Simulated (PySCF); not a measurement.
# triplet HOI at 5 levels

We compute a comparison of 5 runs (UHF/STO-3G, UB3LYP/def2-TZVPP, UCAM-B3LYP/def2-TZVPP, UPBE0/def2-TZVPP, USCS-MP2/def2-TZVPP) of triplet HOI. 

Program for the calculation: PySCF 2.14.0.

1 further run of the same task is left out (set aside as unsound or not needed).

### 1 The system as given

HOI: 3 atoms, total charge 0, spin state triplet. As SMILES of the parent species, `OI`. The shape is that of a GFN2-xTB optimisation. That shape belongs to the parent species and isn't relaxed for this state.

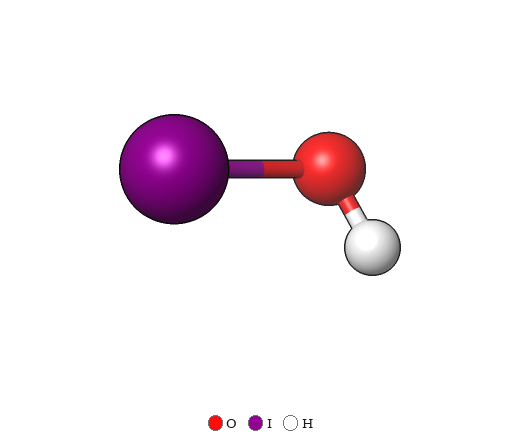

The structure, seen from a chosen angle (oxygen red, iodine purple, hydrogen white).

### 2 The energy at UHF/STO-3G (run 1)

job.py reads:

```python
from pyscf import gto

molecule = gto.M(
    atom='O -0.369370 -0.455690 -0.248440; I 1.250560 0.124650 0.698370; H -0.881190 0.331040 -0.449930',
    spin=2,
    verbose=3,
    basis='sto-3g',
    max_memory=1860,
)

hf = molecule.UHF()
hf.conv_tol = 1e-10
hf.kernel()
if not hf.converged:
    hf = hf.newton().run(hf.mo_coeff, hf.mo_occ)

e_tot = hf.e_tot
print(f'total energy: {e_tot:.8f} hartree')
```

Started as:

```sh
$ OMP_NUM_THREADS=1 python job.py
```

What it wrote:

```text
WARN: HOMO -0.275357270988829 >= LUMO -0.525082199447523

converged SCF energy = -6924.94198104396  <S^2> = 2.003646  2S+1 = 3.0024297
total energy: -6924.94198104 hartree
```

Wall time 0.72 s (1 thread of Arm Neoverse V2, shared host); peak memory 0.12 GiB.

### 3 A single-point energy at UB3LYP/def2-TZVPP (core potential) (run 2)

calc.py reads:

```python
from pyscf import gto, dft

mol = gto.Mole()
mol.atom = [
    ('O', (-0.369370, -0.455690, -0.248440)),
    ('I', (1.250560, 0.124650, 0.698370)),
    ('H', (-0.881190, 0.331040, -0.449930)),
]
mol.basis = 'def2-tzvpp'
mol.verbose = 3
mol.ecp = {'I': 'def2-svp'}
mol.max_memory = 1860
mol.spin = 2
mol.build()

mf = dft.UKS(mol)
mf.xc = 'b3lyp'
mf.conv_tol = 1e-10
mf.grids.level = 5
mf.kernel()
if not mf.converged:
    mf = mf.newton().run(mf.mo_coeff, mf.mo_occ)

e_tot = mf.e_tot
print('Final energy', e_tot)
```

Started as:

```sh
$ OMP_NUM_THREADS=1 python calc.py
```

What it wrote:

```text
WARN: HOMO -0.762001451445929 >= LUMO -0.809074808154179

WARN: HOMO -0.193038086483746 >= LUMO -0.250134183402066

WARN: HOMO -0.162655175451608 >= LUMO -0.188841154904264

WARN: HOMO -0.18400169078831 >= LUMO -0.200244058555278

WARN: HOMO -0.180371444459627 >= LUMO -0.191125450859367

WARN: HOMO -0.179550143516668 >= LUMO -0.189371256545609

WARN: HOMO -0.179815426450642 >= LUMO -0.189446637170491

WARN: HOMO -0.179842919570639 >= LUMO -0.189459244162258

WARN: HOMO -0.179814083185295 >= LUMO -0.18942587547782

WARN: HOMO -0.179815299995848 >= LUMO -0.189424464989834

WARN: HOMO -0.179819145075012 >= LUMO -0.189426464348255

WARN: HOMO -0.17981773275028 >= LUMO -0.189423997469284

WARN: HOMO -0.179818360241125 >= LUMO -0.18942445073731

WARN: HOMO -0.179818442394872 >= LUMO -0.189424428894

converged SCF energy = -373.54793253925  <S^2> = 2.0060859  2S+1 = 3.0040545
Final energy -373.54793253924987
```

Wall time 20 s (1 thread of Arm Neoverse V2, shared host); peak memory 0.47 GiB.

Runs 3 to 4 aren't shown in full; the table further down has their settings and results.

### 4 The energy at USCS-MP2/def2-TZVPP (core potential) (run 5)

calc.py reads:

```python
from pyscf import gto, mp

mol = gto.M(
    atom='O -0.369370 -0.455690 -0.248440; I 1.250560 0.124650 0.698370; H -0.881190 0.331040 -0.449930',
    max_memory=1860,
    verbose=4,
    basis='def2-tzvpp',
    ecp={'I': 'def2-svp'},
    spin=2,
)

calc0 = mol.UHF()
calc0.conv_tol = 1e-10
calc0.kernel()
if not calc0.converged:
    calc0 = calc0.newton().run(calc0.mo_coeff, calc0.mo_occ)

pt = mp.MP2(calc0, frozen=5).run()
etot = calc0.e_tot + 1.2 * pt.e_corr_os + pt.e_corr_ss / 3
print('E(%s) = %.9f' % ('SCS-MP2', etot))
```

Started as:

```sh
$ OMP_NUM_THREADS=1 python calc.py
```

What it wrote:

```text
PySCF version 2.14.0

[INPUT] num. atoms = 3
[INPUT] num. electrons = 34
[INPUT] charge = 0
[INPUT] spin (= nelec alpha-beta = 2S) = 2
[INPUT] symmetry False subgroup None
[INPUT] Mole.unit = angstrom
[INPUT] Symbol           X                Y                Z      unit          X                Y                Z       unit  Magmom
[INPUT]  1 O     -0.369370000000  -0.455690000000  -0.248440000000 AA   -0.698008138631  -0.861129297703  -0.469483558387 Bohr   0.0
[INPUT]  2 I      1.250560000000   0.124650000000   0.698370000000 AA    2.363215902336   0.235554361427   1.319728033613 Bohr   0.0
[INPUT]  3 H     -0.881190000000   0.331040000000  -0.449930000000 AA   -1.665207763705   0.625574936276  -0.850244475226 Bohr   0.0

[... 27 lines left out ...]
WARN: HOMO -0.714325154965817 >= LUMO -0.837595198170014
[... 90 lines left out ...]
converged SCF energy = -372.017008539249  <S^2> = 2.029212  2S+1 = 3.0194118
[... 1 line left out ...]
******** <class 'pyscf.mp.ump2.UMP2'> ********
nocc = (np.int64(13), np.int64(11)), nmo = (90, 90)
frozen orbitals 5
E(UMP2) = -372.747568991378  E_corr = -0.730560452128563
E(SCS-UMP2) = -372.679872113528  E_corr = -0.662863574279212
E_corr(same-spin) = -0.246702655701997
E_corr(oppo-spin) = -0.483857796426566
E(SCS-MP2) = -372.679872114
```

Run time: 4.8 s. Hardware: 1 thread of Arm Neoverse V2, shared host; peak memory 0.24 GiB.

### 5 The series

| run | level | core potential | integration grid | energy (Eh) | dipole moment (D) of the reference | HOMO energy (eV) | LUMO energy (eV) | wall time |
| --- | --- | --- | --- | --- | --- | --- | --- | --- |
| 1 | UHF/STO-3G | – | – | -6924.941981 | 3.42 | -4.16 | 5.71 | 0.72 s |
| 2 | UB3LYP/def2-TZVPP (core potential) | def2-svp | 5 | -373.547933 | 1.30 | -4.89 | – | 20 s |
| 3 | UCAM-B3LYP/def2-TZVPP (core potential) | def2-svp | 5 | -373.428314 | 1.35 | -6.36 | -3.81 | 32 s |
| 4 | UPBE0/def2-TZVPP (core potential) | def2-svp | 5 | -373.383086 | 1.31 | -5.15 | -4.84 | 19 s |
| 5 | USCS-MP2/def2-TZVPP (core potential) | def2-svp | – | -372.679872 | 1.58 | -7.97 | -1.07 | 4.8 s |

### 6 Results

| quantity | value |
| --- | --- |
| run 5: total energy | -372.67987 Eh |
| run 5: dipole moment (Hartree–Fock density) | 1.58 D |
| run 5: HOMO energy (Hartree–Fock orbitals) (highest over α and β) | -7.97 eV |
| run 5: LUMO energy (Hartree–Fock orbitals) (lowest over α and β) | -1.07 eV |
| run 5: correlation energy (5 core orbitals frozen) | -662.9 mEh |
| run 5: ⟨S²⟩ of the reference determinant | 2.029 |

Over runs 1, 2, 3, 4 the dipole moment (its size) runs from 1.30 D (UB3LYP/def2-TZVPP) to 3.42 D (UHF/STO-3G). The two ends differ in method and basis and core potential. Totals of different functionals can't be ranked against each other. Some runs of one species differ in core potentials or relativity; totals across that change don't compare. In run 1 the basis is minimal, so the values are rough. In run 1 relativity is left out where basis or elements ask for it. All runs together took 77 s, the longest 32 s.
